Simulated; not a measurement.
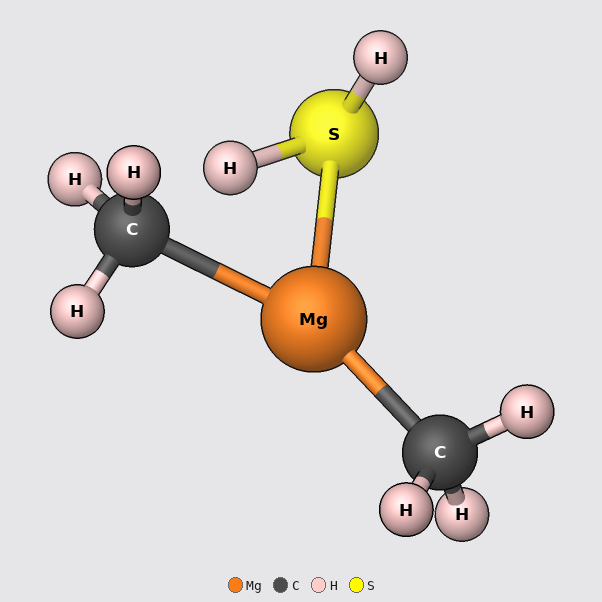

Geometry: start. Level of theory: RKS PBE0-D4/def2-SVP.

Predict the main results.

The species is C2H8MgS.
- dipole moment: 1.08 D

Run time: the PBE0-D4/def2-SVP run behind this (12 atoms in its input) took 71 s (wall time) on 4 threads of virtual AMD Turin. The host was shared, and the program was a development build.
